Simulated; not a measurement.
# States layer by layer in Si/Cu(111)

The density of states of Si/Cu(111), projected onto the atoms of each layer (PBE, 6 × 6 k-points in the plane). Symbols along the top name the layers, the dashed line is the Fermi level. The brightest or darkest 1 % of values share one colour.

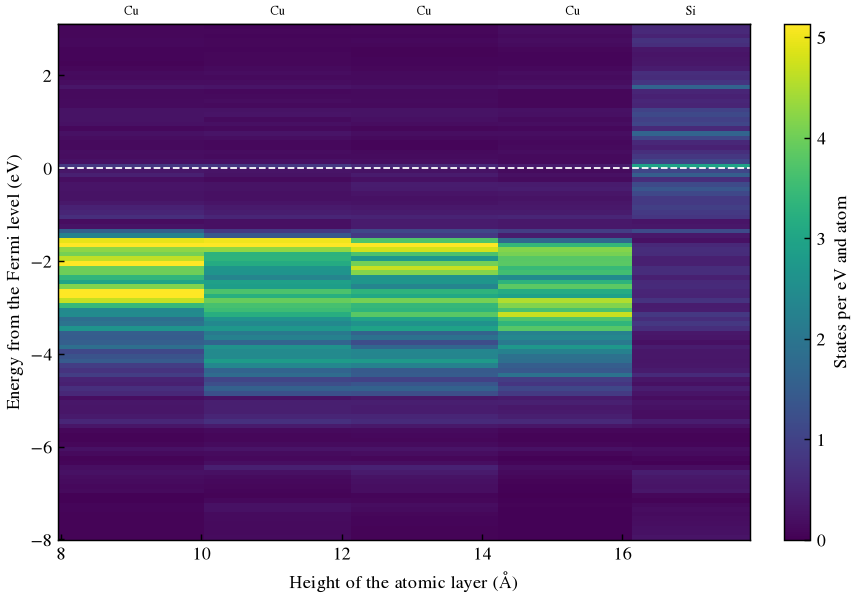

Within 1 eV of the Fermi level the Si layer at 17.0 Å (one atom a cell, where full layers have four) has the most states, 1.06 per eV and atom, and the Cu layer at 15.3 Å the fewest, 0.22. There is one Si atom to 22.6 Å² of surface. Si sits on the upper face alone, in fcc hollows; whether it would rather sit elsewhere isn't told here. The lower face is bare. Only some of the empty bands were computed, so the map stops below the last of them and may lack states near its top.

Measured cost: 3 min on 4 threads of Arm Neoverse V1, shared host (relaxation of atoms and DOS, PBE, Cu16Si, 17 atoms, k-mesh 6×6×1, cutoff 420 eV).
